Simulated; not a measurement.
# Single-point calculation, with input and output: LaRu2Si2

System: LaRu2Si2 (Cm, 5 atoms in the cell).
Method: DFT PBE, scalar-relativistic, plane waves, PAW, no spin polarisation.

It belongs to a series of runs on one base structure; here: atom 2 (Ru) moved 0.08 A along y. Figures and captions count atoms from 1; the log counts them from 0 in places.

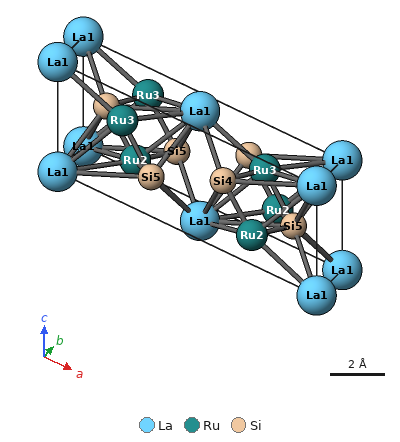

The input geometry (ball-and-stick view of the cell 2 times as large as that of the calculation, set on its symmetry axes, seen slightly off an axis; atoms are numbered from 1 in the order of the input).

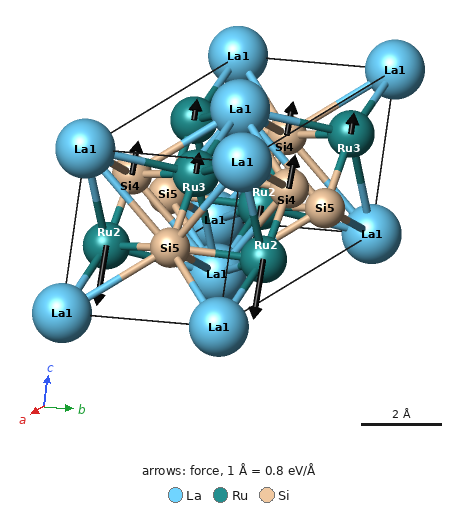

Forces on the atoms as black arrows (ball-and-stick view of the cell 2 times as large as that of the calculation, set on its symmetry axes, seen slightly off an axis; atoms are numbered from 1 in the order of the input); the smallest are left out. The largest act on Ru2 (1.27 eV/Å); Si4 (0.72 eV/Å); Ru3 (0.45 eV/Å). The geometry is not a stationary point of this energy.

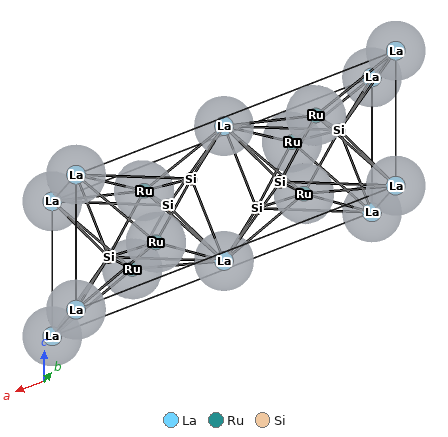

Isosurface of the valence pseudo-density at 1 e/Å³ (grey), seen at an oblique angle. Sticks mark near contacts. The outline is the cell set on symmetry axes. At this value the density breaks into separate islands; it holds about 55 % of the electrons treated as valence (semicore included). It is pinched off along the Si–Ru (2.32 Å), La–Ru (3.23 Å), La–Si (3.30 Å) and Si–Ru (2.39 Å) contacts. On the grid the lowest density along these lines, outside the cores, is 0.52 e/Å³ (Si–Ru, 2.32 Å), 0.18 e/Å³ (La–Ru, 3.23 Å), 0.14 e/Å³ (La–Si, 3.30 Å) and 0.48 e/Å³ (Si–Ru, 2.39 Å). The fields are those of the smooth PAW valence density.

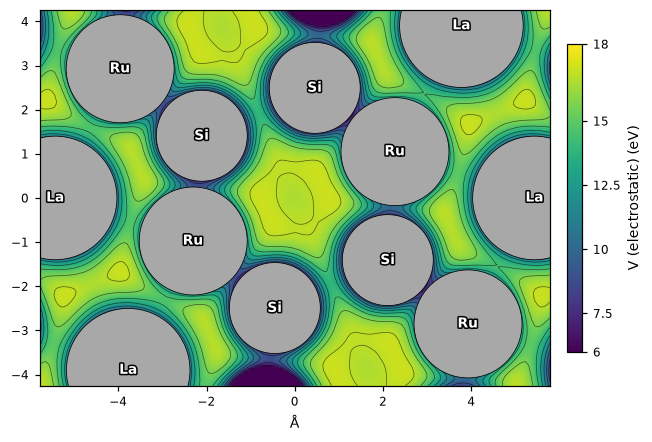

Electrostatic potential (local pseudopotential plus Hartree) felt by an electron on the (010) plane of the conventional cell. Grey discs, where drawn, cover atomic cores. The section cuts through La, Ru and Si sites. Outside the cores the potential energy rises away from the atoms and is highest about 1.8 Å from the nearest atoms; outside the discs it spans about 10 eV, and its zero is arbitrary.

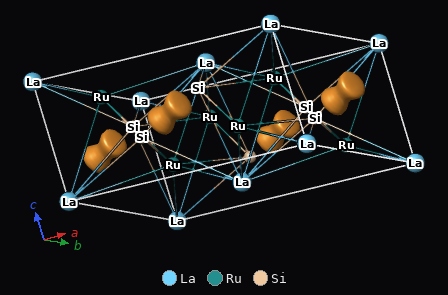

Isosurface of the electron localisation function at 0.75 (orange), seen at an oblique angle. Core shells and regions of very low density are left out. Sticks mark near contacts. The outline is the cell set on symmetry axes. Along the contacts the grid gives the following. Si–Ru (2.32 Å): the ELF is about 0.45 at the midpoint. La–Ru (3.23 Å): the ELF is about 0.15 at the midpoint (no shared electron pair).

The input and output of the run follow.

The input
```yaml
crystal:
  lattice:
    - [-2.1195210918, 2.1195210918, 4.9983037316]
    - [2.1195210918, -2.1195210918, 4.9983037316]
    - [2.1195210918, 2.1195210918, -4.9983037316]
  atoms:
    - { symbol: La, position: [0.0, 0.0, 0.0] }
    - { symbol: Ru, position: [0.7688721878, 0.25, 0.5188721878] }
    - { symbol: Ru, position: [0.25, 0.75, 0.5] }
    - { symbol: Si, position: [0.3609647, 0.3609647, 0.0] }
    - { symbol: Si, position: [0.6390353, 0.6390353, 0.0] }
basis:
  ecutwfc: 420
  ecutrho_ratio: 4
kpoints:
  mp_grid: { grid: [10, 10, 10] }
hamiltonian:
  xc: pbe
scf:
  occupations: { method: gaussian, width: 0.05 }
output:
  forces: true
  stress: true
  eigenvalues: true
  write_density: true
  write_potential: true
  elf: true
  volumetric_format: npy
```

Command:
```bash
dft run input.yaml --threads 4 --pin off --max-ram 8192MiB --backend cpu --events-out ev --progress --plain --runs-dir out
```

Output
```
Engine: dft, aarch64-unknown-linux-gnu
Pseudopotentials: kind: paw
Pseudopotential: La, paw, valence charge 11, recommended cutoff 420 eV (normal), La.paw
Pseudopotential: Ru, paw, valence charge 16, recommended cutoff 420 eV (normal), Ru.paw
Pseudopotential: Si, paw, valence charge 4, recommended cutoff 420 eV (normal), Si.paw
Functional definition: PBE
  parameter kappa = 0.804
  parameter beta = 0.06672455060314922
  exchange = pbe_x(kappa = kappa, mu = beta*pi^2/3)
  correlation = pbe_c(beta = beta)
Crystal: 5 atoms, lattice volume = 89.817 Å³
Basis set: ecut = 420 eV, 1737 PW (Γ), exchange–correlation on 80×80×80 points (8 copies of the dense FFT grid, shifted against one another)
Bands: 31, of which v1, the nominal top of the filled ones, is band 26 counted from 1 (25 counted from 0)
Symmetry: 2 space group operations
Space group: Cm (ITA 8), of the structure as read, at distance tolerance 4.5e-5 Å
k-points: 282 of 1000 (time reversal used)
Non-local potential: La, projectors of the file, l = 0: 3, l = 1: 2, l = 2: 2, l = 3: 3
Non-local potential: Ru, projectors of the file, l = 0: 3, l = 1: 2, l = 2: 2, l = 3: 1
Non-local potential: Si, projectors of the file, l = 0: 2, l = 1: 2, l = 2: 2
PAW form: soft (Blöchl's): semilocal exchange-correlation on the pseudo side does not see the compensation charge
PAW one-centre angular grid: La, 590 points (default); XC on 64 Gauss nodes
PAW one-centre angular grid: Ru, 590 points (default); XC on 64 Gauss nodes
PAW one-centre angular grid: Si, 110 points (default); XC on 64 Gauss nodes
Initial density: superposition of atomic densities (neutral atoms: chi_scale 0, normalization atom), corrected by the library's trained network
Initial wavefunctions: pseudopotential atomic-orbital guess
Functional: x = pbe(κ = 0.804, μ = 0.2195149727645171), c = pbe(β = 0.06672455060314922)
SCF iter   1: F=—  HF=-19283.393671 eV  |F-HF|=—  |Δ(HF+E_count)|=         —  Δρ=2.73e-3  dr2=9.15e-3  ethr=1.77e-3  ⟨swp⟩=5.5  Hψ=33466  notcnv=0
preconditioner: auto → Kerker (q_TF=auto, 2.483 Å⁻¹)  [metal: Δε(μ)=0.011 eV  Ē_g=7.317 eV  σ=0.050 eV  W_gap=0.13  n_scr=30 (ndim 8)  ℏωp=22.5 eV  f_vac=0.000  D(μ)=1.94/eV (n_scr^D=10)]
SCF iter   2: F=—  HF=-19283.393808 eV  |F-HF|=—  |Δ(HF+E_count)|=   1.36e-4  Δρ=1.49e-3  dr2=2.72e-3  ethr=1.79e-5  ⟨swp⟩=2.0  Hψ=19115  notcnv=0  defer=271
SCF iter   3: F=—  HF=-19283.393369 eV  |F-HF|=—  |Δ(HF+E_count)|=   4.39e-4  Δρ=4.29e-4  dr2=4.24e-4  ethr=5.33e-6  ⟨swp⟩=2.4  Hψ=13160  notcnv=0  defer=271
SCF iter   4: F=—  HF=-19283.393302 eV  |F-HF|=—  |Δ(HF+E_count)|=   6.69e-5  Δρ=1.64e-4  dr2=3.31e-5  ethr=8.31e-7  ⟨swp⟩=2.6  Hψ=14707  notcnv=0  defer=271
SCF iter   5: F=—  HF=-19283.393296 eV  |F-HF|=—  |Δ(HF+E_count)|=   5.76e-6  Δρ=3.23e-5  dr2=9.87e-7  ethr=6.48e-8  ⟨swp⟩=2.5  Hψ=13950  notcnv=0  defer=278
SCF iter   6: F=-19283.393297 eV  HF=-19283.393297 eV  |F-HF|=5.71e-9  |Δ(HF+E_count)|=   8.59e-8  Δρ=6.80e-6  dr2=3.83e-8  ethr=1.96e-10  ⟨swp⟩=12.8  Hψ=70113  notcnv=0
SCF 1 converged in 6 iterations: F = -19283.393297 eV  dr2 = 3.83e-8
  greatest PAW one-centre occupation: 0.998 electrons in one spin orbital (limit 2), on the Ru atom at site 1 (counted from 0), in its partial waves of l = 0
SCF converged after 6 iterations
Free energy (F): -19283.393297 eV
Harris-Foulkes:  -19283.393297 eV  (|F-HF|=5.71e-9)
Internal energy: -19283.390923 eV  (E = F + TS)
E sigma→0 (E₀):  -19283.392110 eV
Entropy (-TS):   -0.002373 eV (-0.475 meV/atom)
Fermi energy:    14.549751 eV
--- Per-component energies (eV) ---
  E_band       = -300.168373
  E_kinetic    = 1310.763764
  E_local      = -4578.590319  (includes V_loc(G=0)·N_el)
  E_nonlocal   = 834.792407
  E_hartree    = 1685.725102
  E_xc         = -634.532178
  E_vxc        = -724.417672  (∫ρ·V_xc dr)
  E_paw        = -13364.912591  (= ΣΔE_a)
  E_vpaw       = -514.166419  (= ΣTr[D̂ρ^β])
  E_aug_tail   = -0.000329  (compensation charges beyond the density's cutoff)
  E_ewald      = -4536.636778
  E_smearing   = -0.002373  (= −TS)
  E_closure    = 0.000000  (closes the sum)
  Σ components = -19283.393297   (vs F -19283.393297, Δ=0.00e0)
--- Forces (eV/Å), atoms counted from 1 ---
  atom   1  La     0.00000000     0.05224254    -0.00166694
  atom   2  Ru     0.00000000    -1.26319043    -0.07412098
  atom   3  Ru     0.00000000     0.44660384     0.00189763
  atom   4  Si     0.00000000     0.71779101     0.08603542
  atom   5  Si     0.00000000     0.04654581    -0.01214686
  max |Σ_I F_I| component: 7.23e-6 eV/Å
--- Stress (GPa, compression-positive) ---
        0.190312       0.000000       0.000000
        0.000000       0.460727       1.253801
        0.000000       1.253798       0.256241
  P = ⅓ Tr σ = 0.3024 GPa (3.024 kbar)
--- Band table (eV; the first three rows and the last of 282) ---
  k-point 0: bands = ["-57.5609", "-57.5296", "-27.7476", "-27.7464", "-27.5685", "-27.5625", "-27.5030", "-27.4586", "-17.6064", "-1.3687", "-1.3368", "-1.3362", "4.7349", "7.1498", "9.2544", "10.8357", "10.9618", "11.0022", "12.6807", "12.7171", "12.8757", "13.4667", "13.9898", "14.0545", "14.1462", "14.2329", "14.4558", "15.7149", "16.4387", "16.4487", "17.0354"]
  k-point 1: bands = ["-57.5594", "-57.5310", "-27.7496", "-27.7290", "-27.5850", "-27.5634", "-27.5008", "-27.4606", "-17.6029", "-1.3802", "-1.3648", "-1.3582", "4.9337", "7.2090", "9.4301", "10.5848", "11.0567", "11.1864", "12.1230", "12.3070", "13.3765", "13.4449", "13.8701", "13.9618", "14.0565", "14.1684", "14.4696", "15.8615", "16.1519", "16.5682", "17.0635"]
  k-point 2: bands = ["-57.5556", "-57.5348", "-27.7562", "-27.6857", "-27.6307", "-27.5591", "-27.4951", "-27.4658", "-17.5938", "-1.4736", "-1.4228", "-1.3500", "5.4270", "7.3615", "9.6127", "10.4489", "11.2848", "11.3958", "11.5008", "11.7283", "13.2265", "13.5290", "13.5807", "13.6924", "13.8490", "14.2507", "14.6212", "15.7922", "16.1105", "16.7897", "17.1162"]
  k-point 281: bands = ["-57.5609", "-57.5296", "-27.7477", "-27.7465", "-27.5685", "-27.5625", "-27.5040", "-27.4584", "-17.6009", "-1.4873", "-1.3251", "-1.3249", "5.8635", "6.0683", "9.5996", "10.6384", "10.6577", "10.9427", "11.7757", "12.1502", "12.3953", "12.3962", "14.2508", "15.0243", "15.0411", "15.7161", "15.8316", "16.7773", "16.7852", "16.9581", "16.9591"]
```

Results in brief

- outcome: converged
- space group (tolerance 0.01 Å): Cm (8)
- electrons treated: 51
- free energy: −19283.3933 eV
- Fermi energy: 14.550 eV
- gap on the k-point mesh: none (metallic)
- pressure: 0.30 GPa
- largest force (length of the vector): 1.265 eV/Å
- hardware: 4 threads of Arm Neoverse V1, 24 GiB of memory available, shared host
- wall time: 29 s (CPU time 1.9 min)
- peak memory: 0.86 GiB
